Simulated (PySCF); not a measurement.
**BrH₅P₂Si₂: NMR shifts at several levels of theory**

How much do the NMR shifts of BrH₅P₂Si₂ (`Br[SiH]1P[SiH2]P1`) depend on the level of theory, and what does each level cost?

Computed with PySCF 2.14.0, with density-fitted response routines of our own, on a single molecule in the gas phase. Atoms are numbered from 0 throughout.

### Step 1. Starting geometry

10 atoms, charge 0, multiplicity 1; geometry from: GFN2-xTB. The atoms were then displaced at random by about 0.01 Å, so the start is not that level's minimum.

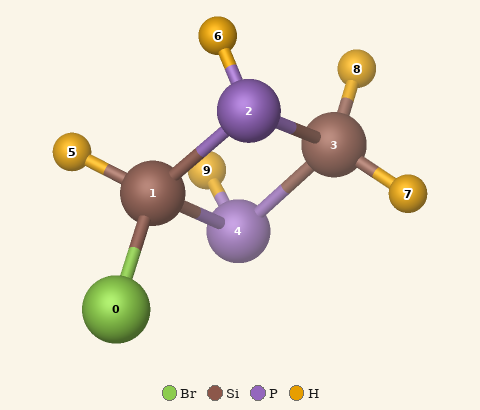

The starting geometry (bromine green, silicon brown, phosphorus purple, hydrogen amber), atoms numbered.

### Step 2. Relaxing the molecule at PBE0-D3(BJ)/def2-SVP

What the job is given:

```
{"job": {"xc": "PBE0", "basis": "def2-SVP", "d3": "d3bj", "grid": 1, "shake": 0.01, "kind": "geom"}, "charge": 0, "multiplicity": 1}
Br    -0.133420    -3.137980     1.211470
Si    -0.171870    -1.414610    -0.211790
P     -1.670220     0.162550     0.445790
Si     0.252880     1.452830     0.577680
P      1.709730    -0.176990     0.016680
H     -0.397810    -2.002990    -1.523770
H     -1.985150     0.519940    -0.836630
H      0.452780     1.865350     1.959030
H      0.211100     2.562230    -0.353370
H      1.782410     0.148750    -1.306150
```

Command:

```bash
$ OMP_NUM_THREADS=1 python probes_run.py task.json out
```

The driver reads the jobs from task.json and runs them one after another.

Log:

```text
step   0  E = -3837.43061970  max force = 0.030134
step   1  E = -3837.43744822  max force = 0.006614
step   2  E = -3837.43794288  max force = 0.001409
step   3  E = -3837.43806823  max force = 0.001118
step   4  E = -3837.43817717  max force = 0.001782
step   5  E = -3837.43836302  max force = 0.001943
step   6  E = -3837.43859794  max force = 0.001869
step   7  E = -3837.43887400  max force = 0.001628
step   8  E = -3837.43918723  max force = 0.001509
step   9  E = -3837.43930316  max force = 0.000898
step  10  E = -3837.43938692  max force = 0.000878
step  11  E = -3837.43943486  max force = 0.000756
step  12  E = -3837.43949899  max force = 0.000860
step  13  E = -3837.43933446  max force = 0.002450
step  14  E = -3837.43942638  max force = 0.002262
step  15  E = -3837.43963192  max force = 0.001251
step  16  E = -3837.43950891  max force = 0.001031
step  17  E = -3837.43957904  max force = 0.000835
step  18  E = -3837.43960554  max force = 0.000410
step  19  E = -3837.43963156  max force = 0.000223
optimisation converged
```

Run time: 3.3 min. Hardware: 1 thread of Arm Neoverse V1, shared host; peak memory 0.56 GiB.

Relaxation path: (the energy doesn't fall at every step)

```csv
step,energy from step 0 (eV),largest force component (eV/Å)
0,0.0000,1.5496
1,-0.1858,0.3401
2,-0.1993,0.0725
3,-0.2027,0.0575
4,-0.2056,0.0916
5,-0.2107,0.0999
6,-0.2171,0.0961
7,-0.2246,0.0837
8,-0.2331,0.0776
9,-0.2363,0.0462
10,-0.2386,0.0451
11,-0.2399,0.0389
12,-0.2416,0.0442
13,-0.2371,0.1260
14,-0.2396,0.1163
15,-0.2452,0.0643
16,-0.2419,0.0530
17,-0.2438,0.0429
18,-0.2445,0.0211
19,-0.2452,0.0115
```

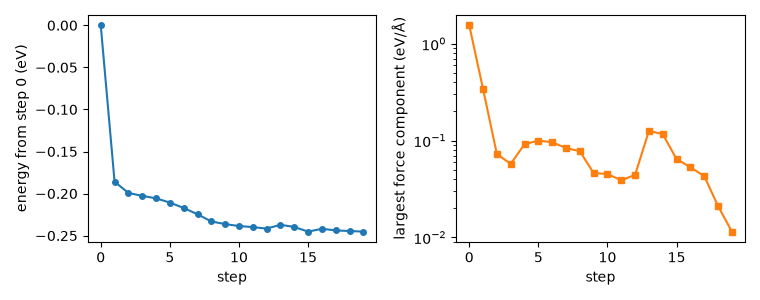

Energy and largest force along the relaxation.

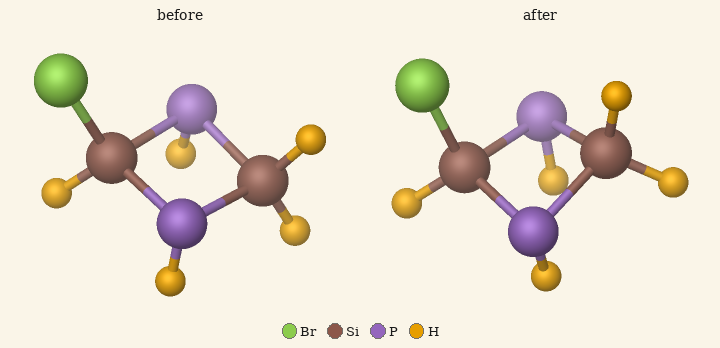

Before and after, at one scale.

Distances of close pairs at the start and the end, largest changes first:

```csv
bond,before (Å),after (Å),change (Å)
P4–H9,1.364,1.436,+0.072
P2–H6,1.368,1.437,+0.069
Si3–H8,1.449,1.493,+0.044
Si3–P4,2.257,2.294,+0.037
Si1–H5,1.456,1.492,+0.036
Si3–H7,1.455,1.490,+0.035
P2–Si3,2.320,2.293,-0.027
Si1–P4,2.264,2.273,+0.009
```

The next job starts from the end point, and lists it.

```
                         at the end point                value
  point group (found at 0.08 Å tolerance)                   Cs
rotational constants (GHz, main isotopes)  1.836, 0.860, 0.718
                        dipole moment (D)                 2.05
```

### Step 3. Shielding tensors: PBE0/6-31G*

What the job is given:

```
{"job": {"kind": "nmr", "xc": "PBE0", "basis": "6-31G*", "pop": true}, "charge": 0, "multiplicity": 1}
Br    -0.532196    -3.580440     1.068714
Si    -0.538352    -1.984917    -0.489397
P     -2.094196    -0.459364     0.159511
Si    -0.142356     0.351445     1.048442
P      1.384931    -0.806509    -0.211203
H     -0.743825    -2.624212    -1.821517
H     -1.848502     0.293443    -1.039059
H     -0.031005    -0.060824     2.476243
H     -0.005081     1.834019     0.935345
H      1.043258     0.002024    -1.348216
```

With the program's defaults for keys left out, this is: GIAO PBE0/6-31G* NMR shielding, non-relativistic, gas phase.

Log:

```text
coarse grid: 45344 points
cycle   1  E = -3837.7182867504  dE = -7.130e-01  |g| = 2.656e-01  |ddm| = 3.270e+00
cycle   2  E = -3837.7097115510  dE =  8.575e-03  |g| = 3.099e-01  |ddm| = 1.063e+00
cycle   3  E = -3837.7449547677  dE = -3.524e-02  |g| = 4.152e-02  |ddm| = 5.986e-01
cycle   4  E = -3837.7453012393  dE = -3.465e-04  |g| = 1.203e-02  |ddm| = 6.798e-02
cycle   5  E = -3837.7453510834  dE = -4.984e-05  |g| = 4.083e-03  |ddm| = 2.808e-02
cycle   6  E = -3837.7453569652  dE = -5.882e-06  |g| = 4.647e-04  |ddm| = 7.032e-03
final grid: 87640 points
cycle   7  E = -3837.7452356643  dE = -4.290e-08  |g| = 5.060e-04  |ddm| = 2.307e-03
cycle   8  E = -3837.7452356284  dE =  3.584e-08  |g| = 5.801e-04  |ddm| = 1.807e-03
cycle   9  E = -3837.7452357569  dE = -1.284e-07  |g| = 4.618e-05  |ddm| = 1.020e-03
cycle  10  E = -3837.7452357575  dE = -6.057e-10  |g| = 7.105e-06  |ddm| = 7.895e-05
converged SCF energy = -3837.7452357575

GIAO shielding tensors (ppm)
atom      isotropic    diamagn.    paramagn.     s11        s22        s33       span
  0 Br    2687.230    3121.684    -434.454   2538.096   2729.756   2793.837    255.741
  1 Si     358.239     878.630    -520.391    308.816    362.012    403.888     95.072
  2 P      515.749     966.423    -450.674    407.279    522.171    617.796    210.517
  3 Si     425.514     879.995    -454.482    404.326    417.759    454.456     50.130
  4 P      515.768     966.248    -450.480    407.673    521.873    617.757    210.084
  5 H       25.429      28.152      -2.723     21.085     24.419     30.783      9.698
  6 H       29.455      30.419      -0.964     26.268     27.854     34.244      7.976
  7 H       26.650      28.793      -2.143     23.892     24.961     31.097      7.206
  8 H       26.691      28.945      -2.254     23.398     24.062     32.613      9.216
  9 H       29.466      30.291      -0.825     26.280     27.872     34.246      7.965
```

Wall time 17 s (1 thread of Arm Neoverse V1, shared host); peak memory 0.67 GiB.

Shifts follow as δ = σ(reference) − σ, with reference shieldings (ppm) from runs at the same level and on the same kind of geometry: 1H TMS 31.96, 29Si TMS 418.1, 31P H3PO4 376.2, 79Br HBr 2580. The references are single molecules in the gas phase, so shifts against H2O, NH3, PH3, H3PO4 or CFCl3 are not on the usual liquid scales and can be off by tens of ppm. Atoms listed in one row are averaged.

```csv
atoms,environment,σ (ppm),δ (ppm)
H5,"hydrogen on a silicon bonded to Br, 2 P, in a 4-membered ring",25.43,6.53
H7,"hydrogen on a silicon bonded to 2 P, in a 4-membered ring",26.65,5.31
H8,"hydrogen on a silicon bonded to 2 P, in a 4-membered ring",26.69,5.27
"H6, H9","hydrogen on a phosphorus bonded to 2 Si, in a 4-membered ring",29.46,2.50
Br0,bromine bonded to Si,2687,-107
Si1,"silicon bonded to Br, 2 P, H, in a 4-membered ring",358.2,59.9
Si3,"silicon bonded to 2 P, 2 H, in a 4-membered ring",425.5,-7.4
"P2, P4","phosphorus bonded to 2 Si, H, in a 4-membered ring",515.8,-139.5
```

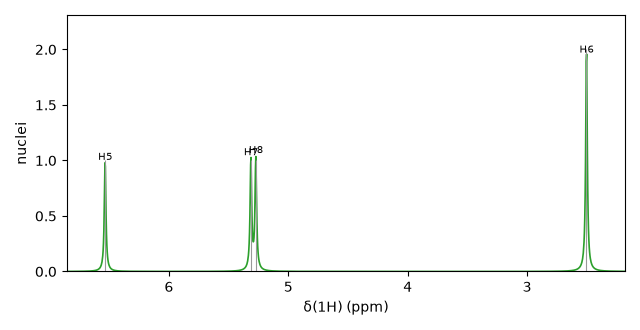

1H lines at the computed shifts, without couplings. Lines are broadened to a width of 0.02 ppm (Lorentzian).

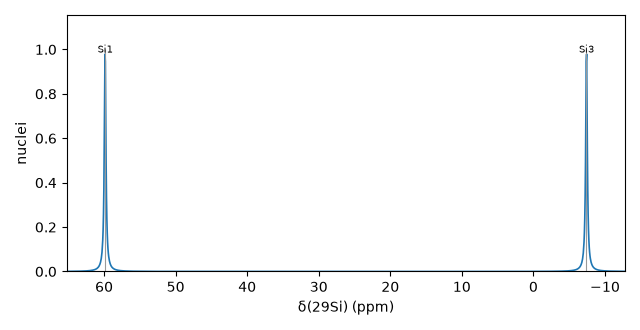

29Si lines at the computed shifts, without couplings. Lines are broadened to a width of 0.27 ppm (Lorentzian).

Charges from the same density, by scheme (e):

```
 atoms  Mulliken    IAO  Hirshfeld  ESP fit
   Br0     -0.19  -0.25      -0.12    -0.12
   Si1      0.24   0.50       0.22     0.22
P2, P4     -0.14  -0.19      -0.07    -0.28
   Si3      0.20   0.39       0.21     0.34
```

IAO charges:

```
atom  value (e)
 Br0      -0.25
 Si1       0.50
  P2      -0.19
 Si3       0.39
  P4      -0.19
  H5      -0.08
  H6      -0.01
  H7      -0.08
  H8      -0.08
  H9      -0.01
```

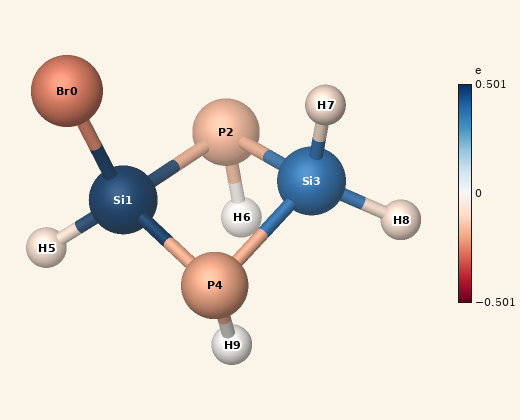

IAO charges, as colours on the atoms.

Mayer bond orders: Br0–Si1 0.99, Si1–P2 0.88, P2–Si3 0.88, Si3–P4 0.88, P4–Si1 0.88.

Ring of atoms Si1, P2, Si3, P4: NICS(0) -0.9, NICS(1) -1.1, NICS(1)zz 8.5 ppm (means of both faces).

### Step 4. Shielding tensors: PBE0/def2-SVP

Settings changed since step 3:

```diff
@@ -1,2 +1,2 @@
-{"job": {"kind": "nmr", "xc": "PBE0", "basis": "6-31G*", "pop": true}, "charge": 0, "multiplicity": 1}
+{"job": {"kind": "nmr", "xc": "PBE0", "basis": "def2-SVP", "pop": true}, "charge": 0, "multiplicity": 1}
 Br    -0.532196    -3.580440     1.068714
```

Level: GIAO PBE0/def2-SVP NMR shielding, non-relativistic, gas phase.

Log:

```text
coarse grid: 45344 points
cycle   1  E = -3837.4014609424  dE = -7.812e-01  |g| = 2.559e-01  |ddm| = 3.216e+00
cycle   2  E = -3837.3927677944  dE =  8.693e-03  |g| = 2.987e-01  |ddm| = 8.758e-01
cycle   3  E = -3837.4237169660  dE = -3.095e-02  |g| = 4.431e-02  |ddm| = 5.128e-01
cycle   4  E = -3837.4241659189  dE = -4.490e-04  |g| = 1.309e-02  |ddm| = 6.714e-02
cycle   5  E = -3837.4242238157  dE = -5.790e-05  |g| = 3.953e-03  |ddm| = 2.701e-02
cycle   6  E = -3837.4242294279  dE = -5.612e-06  |g| = 6.322e-04  |ddm| = 6.616e-03
final grid: 87640 points
cycle   7  E = -3837.4241324843  dE = -2.821e-08  |g| = 6.836e-04  |ddm| = 2.644e-03
cycle   8  E = -3837.4241324065  dE =  7.779e-08  |g| = 8.095e-04  |ddm| = 2.274e-03
cycle   9  E = -3837.4241326562  dE = -2.498e-07  |g| = 6.733e-05  |ddm| = 1.274e-03
cycle  10  E = -3837.4241326578  dE = -1.517e-09  |g| = 9.097e-06  |ddm| = 1.127e-04
cycle  11  E = -3837.4241326578  dE = -1.364e-11  |g| = 3.838e-06  |ddm| = 1.922e-05
converged SCF energy = -3837.4241326578

GIAO shielding tensors (ppm)
atom      isotropic    diamagn.    paramagn.     s11        s22        s33       span
  0 Br    2668.941    3122.183    -453.242   2547.008   2685.932   2773.884    226.876
  1 Si     380.451     878.199    -497.749    317.552    382.995    440.804    123.252
  2 P      541.167     965.081    -423.914    447.421    541.306    634.773    187.352
  3 Si     448.819     879.939    -431.120    423.847    439.649    482.961     59.115
  4 P      541.145     965.337    -424.192    447.716    541.038    634.680    186.964
  5 H       24.754      27.496      -2.743     20.321     23.663     30.277      9.957
  6 H       29.125      30.450      -1.325     25.877     27.247     34.250      8.373
  7 H       26.264      28.817      -2.553     23.448     24.634     30.711      7.264
  8 H       26.160      28.930      -2.770     22.909     23.475     32.095      9.186
  9 H       29.137      30.516      -1.379     25.891     27.265     34.255      8.364
```

Run time: 18 s. Hardware: 1 thread of Arm Neoverse V1, shared host; peak memory 0.89 GiB.

In short: δ Br0 -58, Si1 26.7, Si3 -41.6, P2 -155.3, H5 6.59, H8 5.18 ppm (means over like atoms).

### Step 5. Nuclear shieldings: PBE0/def2-TZVP

Settings changed since step 4:

```diff
@@ -1,2 +1,2 @@
-{"job": {"kind": "nmr", "xc": "PBE0", "basis": "def2-SVP", "pop": true}, "charge": 0, "multiplicity": 1}
+{"job": {"kind": "nmr", "xc": "PBE0", "basis": "def2-TZVP", "pop": true}, "charge": 0, "multiplicity": 1}
 Br    -0.532196    -3.580440     1.068714
```

Method: GIAO PBE0/def2-TZVP NMR shielding, non-relativistic, gas phase.

Log:

```text
coarse grid: 45344 points
cycle   1  E = -3838.1581214874  dE = -7.593e-01  |g| = 3.578e-01  |ddm| = 2.616e+00
cycle   2  E = -3838.1590947336  dE = -9.732e-04  |g| = 2.818e-01  |ddm| = 5.109e-01
cycle   3  E = -3838.1761478485  dE = -1.705e-02  |g| = 9.480e-02  |ddm| = 3.213e-01
cycle   4  E = -3838.1785924800  dE = -2.445e-03  |g| = 1.765e-02  |ddm| = 8.659e-02
cycle   5  E = -3838.1786685127  dE = -7.603e-05  |g| = 5.730e-03  |ddm| = 1.966e-02
cycle   6  E = -3838.1786779826  dE = -9.470e-06  |g| = 1.513e-03  |ddm| = 6.699e-03
final grid: 87640 points
cycle   7  E = -3838.1786075475  dE =  3.449e-07  |g| = 1.905e-03  |ddm| = 3.506e-03
cycle   8  E = -3838.1786066197  dE =  9.278e-07  |g| = 2.509e-03  |ddm| = 3.942e-03
cycle   9  E = -3838.1786087711  dE = -2.151e-06  |g| = 1.513e-04  |ddm| = 2.264e-03
cycle  10  E = -3838.1786087785  dE = -7.396e-09  |g| = 2.439e-05  |ddm| = 1.517e-04
cycle  11  E = -3838.1786087787  dE = -1.646e-10  |g| = 5.819e-06  |ddm| = 2.585e-05
converged SCF energy = -3838.1786087787

GIAO shielding tensors (ppm)
atom      isotropic    diamagn.    paramagn.     s11        s22        s33       span
  0 Br    2616.872    3123.449    -506.577   2457.830   2609.394   2783.393    325.562
  1 Si     305.180     876.861    -571.681    246.789    309.249    359.502    112.713
  2 P      465.702     964.978    -499.276    362.899    460.114    574.095    211.196
  3 Si     374.352     879.553    -505.200    350.188    372.582    400.287     50.100
  4 P      465.690     965.446    -499.756    363.228    459.764    574.079    210.850
  5 H       24.502      27.287      -2.785     20.343     23.413     29.751      9.408
  6 H       28.791      30.962      -2.170     25.703     27.106     33.565      7.862
  7 H       26.164      29.173      -3.008     23.539     24.583     30.371      6.832
  8 H       25.921      29.165      -3.244     22.857     23.448     31.459      8.602
  9 H       28.803      31.110      -2.306     25.717     27.123     33.570      7.853
```

Wall time 46 s (1 thread of Arm Neoverse V1, shared host); peak memory 1.1 GiB.

This run: δ Br0 -11, Si1 26.4, Si3 -42.8, P2 -184.7, H5 6.98, H8 5.56 ppm (means over like atoms).

### Step 6. NMR shieldings: PBE0/cc-pVDZ

Settings changed since step 5:

```diff
@@ -1,2 +1,2 @@
-{"job": {"kind": "nmr", "xc": "PBE0", "basis": "def2-TZVP", "pop": true}, "charge": 0, "multiplicity": 1}
+{"job": {"kind": "nmr", "xc": "PBE0", "basis": "cc-pVDZ", "pop": true}, "charge": 0, "multiplicity": 1}
 Br    -0.532196    -3.580440     1.068714
```

Level: GIAO PBE0/cc-pVDZ NMR shielding, non-relativistic, gas phase.

Log:

```text
coarse grid: 45344 points
cycle   1  E = -3838.0834026644  dE = -6.772e-01  |g| = 2.451e-01  |ddm| = 5.391e+00
cycle   2  E = -3838.0745523333  dE =  8.850e-03  |g| = 2.968e-01  |ddm| = 1.522e+00
cycle   3  E = -3838.1052128669  dE = -3.066e-02  |g| = 3.439e-02  |ddm| = 8.118e-01
cycle   4  E = -3838.1055611629  dE = -3.483e-04  |g| = 1.569e-02  |ddm| = 1.125e-01
cycle   5  E = -3838.1056543733  dE = -9.321e-05  |g| = 2.881e-03  |ddm| = 4.311e-02
cycle   6  E = -3838.1056575026  dE = -3.129e-06  |g| = 7.992e-04  |ddm| = 7.987e-03
final grid: 87640 points
cycle   7  E = -3838.1055773577  dE = -2.710e-08  |g| = 8.532e-04  |ddm| = 4.876e-03
cycle   8  E = -3838.1055772624  dE =  9.522e-08  |g| = 9.810e-04  |ddm| = 4.332e-03
cycle   9  E = -3838.1055776467  dE = -3.843e-07  |g| = 7.236e-05  |ddm| = 2.369e-03
cycle  10  E = -3838.1055776488  dE = -2.063e-09  |g| = 9.505e-06  |ddm| = 2.045e-04
cycle  11  E = -3838.1055776488  dE = -4.729e-11  |g| = 4.189e-06  |ddm| = 3.228e-05
converged SCF energy = -3838.1055776488

GIAO shielding tensors (ppm)
atom      isotropic    diamagn.    paramagn.     s11        s22        s33       span
  0 Br    2667.920    3120.821    -452.901   2535.328   2673.182   2795.249    259.921
  1 Si     385.951     881.047    -495.096    329.441    387.642    440.770    111.328
  2 P      536.955     967.798    -430.843    438.444    541.134    631.287    192.843
  3 Si     454.714     882.295    -427.581    434.497    446.735    482.911     48.413
  4 P      536.953     968.120    -431.167    438.761    540.897    631.201    192.440
  5 H       24.669      27.665      -2.995     20.168     23.452     30.388     10.220
  6 H       28.923      30.630      -1.708     25.888     27.137     33.742      7.854
  7 H       26.247      29.065      -2.818     23.321     24.627     30.792      7.471
  8 H       26.105      29.260      -3.155     22.822     23.351     32.142      9.320
  9 H       28.935      30.764      -1.829     25.904     27.154     33.747      7.844
```

It took 21 s on 1 thread of Arm Neoverse V1, shared host; peak memory 0.85 GiB.

This run: δ Br0 -41, Si1 32.7, Si3 -36.1, P2 -147.6, H5 6.62, H8 5.19 ppm (means over like atoms).

### Step 7. NMR shieldings: PBE0/cc-pVTZ

Settings changed since step 6:

```diff
@@ -1,2 +1,2 @@
-{"job": {"kind": "nmr", "xc": "PBE0", "basis": "cc-pVDZ", "pop": true}, "charge": 0, "multiplicity": 1}
+{"job": {"kind": "nmr", "xc": "PBE0", "basis": "cc-pVTZ", "pop": true}, "charge": 0, "multiplicity": 1}
 Br    -0.532196    -3.580440     1.068714
```

Level: GIAO PBE0/cc-pVTZ NMR shielding, non-relativistic, gas phase.

Log:

```text
coarse grid: 45344 points
cycle   1  E = -3838.2163148172  dE = -7.292e-01  |g| = 2.987e-01  |ddm| = 5.343e+00
cycle   2  E = -3838.2153069912  dE =  1.008e-03  |g| = 2.624e-01  |ddm| = 1.042e+00
cycle   3  E = -3838.2341617484  dE = -1.885e-02  |g| = 8.317e-02  |ddm| = 5.687e-01
cycle   4  E = -3838.2360826919  dE = -1.921e-03  |g| = 1.674e-02  |ddm| = 1.402e-01
cycle   5  E = -3838.2361633623  dE = -8.067e-05  |g| = 5.269e-03  |ddm| = 3.440e-02
cycle   6  E = -3838.2361722912  dE = -8.929e-06  |g| = 1.375e-03  |ddm| = 1.098e-02
final grid: 87640 points
cycle   7  E = -3838.2360636204  dE =  2.218e-07  |g| = 1.692e-03  |ddm| = 5.913e-03
cycle   8  E = -3838.2360629202  dE =  7.002e-07  |g| = 2.180e-03  |ddm| = 6.069e-03
cycle   9  E = -3838.2360646496  dE = -1.729e-06  |g| = 1.108e-04  |ddm| = 3.456e-03
cycle  10  E = -3838.2360646539  dE = -4.266e-09  |g| = 2.529e-05  |ddm| = 2.102e-04
cycle  11  E = -3838.2360646541  dE = -1.928e-10  |g| = 6.241e-06  |ddm| = 4.849e-05
converged SCF energy = -3838.2360646541

GIAO shielding tensors (ppm)
atom      isotropic    diamagn.    paramagn.     s11        s22        s33       span
  0 Br    2631.117    3122.083    -490.966   2474.222   2629.646   2789.484    315.263
  1 Si     337.059     883.100    -546.041    279.794    342.181    389.202    109.409
  2 P      499.043     968.613    -469.569    399.570    494.751    602.809    203.239
  3 Si     400.432     885.361    -484.930    378.314    397.465    425.517     47.203
  4 P      499.036     969.182    -470.146    399.890    494.425    602.794    202.904
  5 H       24.554      27.649      -3.095     20.299     23.470     29.892      9.593
  6 H       28.802      31.006      -2.205     25.720     27.082     33.603      7.883
  7 H       26.153      28.972      -2.819     23.448     24.565     30.447      6.999
  8 H       25.965      29.188      -3.222     22.875     23.406     31.614      8.739
  9 H       28.814      31.199      -2.386     25.735     27.099     33.608      7.874
```

Run time: 60 s. Hardware: 1 thread of Arm Neoverse V1, shared host; peak memory 1.2 GiB.

In short: δ Br0 -13, Si1 22.9, Si3 -40.4, P2 -179.3, H5 6.74, H8 5.33 ppm (means over like atoms).

### Step 8. Nuclear shieldings: PBE0/aug-cc-pVDZ

Settings changed since step 7:

```diff
@@ -1,2 +1,2 @@
-{"job": {"kind": "nmr", "xc": "PBE0", "basis": "cc-pVTZ", "pop": true}, "charge": 0, "multiplicity": 1}
+{"job": {"kind": "nmr", "xc": "PBE0", "basis": "aug-cc-pVDZ", "pop": true}, "charge": 0, "multiplicity": 1}
 Br    -0.532196    -3.580440     1.068714
```

Method: GIAO PBE0/aug-cc-pVDZ NMR shielding, non-relativistic, gas phase.

Log:

```text
coarse grid: 45344 points
cycle   1  E = -3838.0955732713  dE = -6.806e-01  |g| = 2.316e-01  |ddm| = 6.178e+00
cycle   2  E = -3838.0886324044  dE =  6.941e-03  |g| = 2.745e-01  |ddm| = 1.427e+00
cycle   3  E = -3838.1147611412  dE = -2.613e-02  |g| = 3.671e-02  |ddm| = 7.220e-01
cycle   4  E = -3838.1151543950  dE = -3.933e-04  |g| = 1.662e-02  |ddm| = 1.166e-01
cycle   5  E = -3838.1152586991  dE = -1.043e-04  |g| = 3.178e-03  |ddm| = 4.825e-02
cycle   6  E = -3838.1152623482  dE = -3.649e-06  |g| = 1.050e-03  |ddm| = 1.084e-02
final grid: 87640 points
cycle   7  E = -3838.1151791490  dE =  3.275e-08  |g| = 1.194e-03  |ddm| = 1.086e-02
cycle   8  E = -3838.1151788738  dE =  2.752e-07  |g| = 1.446e-03  |ddm| = 6.638e-03
cycle   9  E = -3838.1151797293  dE = -8.556e-07  |g| = 9.413e-05  |ddm| = 3.672e-03
cycle  10  E = -3838.1151797328  dE = -3.414e-09  |g| = 1.567e-05  |ddm| = 2.680e-04
cycle  11  E = -3838.1151797328  dE = -7.822e-11  |g| = 5.876e-06  |ddm| = 4.738e-05
converged SCF energy = -3838.1151797328

GIAO shielding tensors (ppm)
atom      isotropic    diamagn.    paramagn.     s11        s22        s33       span
  0 Br    2654.715    3124.839    -470.124   2478.272   2649.893   2835.979    357.707
  1 Si     388.418     886.637    -498.219    332.407    393.282    439.564    107.157
  2 P      535.715     966.313    -430.598    443.102    527.854    636.189    193.087
  3 Si     454.422     890.447    -436.026    432.580    448.334    482.350     49.770
  4 P      535.670     966.173    -430.503    443.381    527.500    636.130    192.749
  5 H       24.498      24.174       0.324     20.099     23.359     30.036      9.938
  6 H       28.728      27.856       0.872     25.616     26.985     33.582      7.966
  7 H       26.162      28.121      -1.960     23.317     24.656     30.512      7.195
  8 H       25.944      28.379      -2.435     22.737     23.334     31.760      9.023
  9 H       28.739      27.894       0.845     25.630     27.002     33.586      7.956
```

Run time: 39 s. Hardware: 1 thread of Arm Neoverse V1, shared host; peak memory 0.94 GiB.

Key values: δ Br0 -11, Si1 28.3, Si3 -37.7, P2 -163.7, H5 6.90, H8 5.45 ppm (means over like atoms).

(Continued in part 2 of 2.)
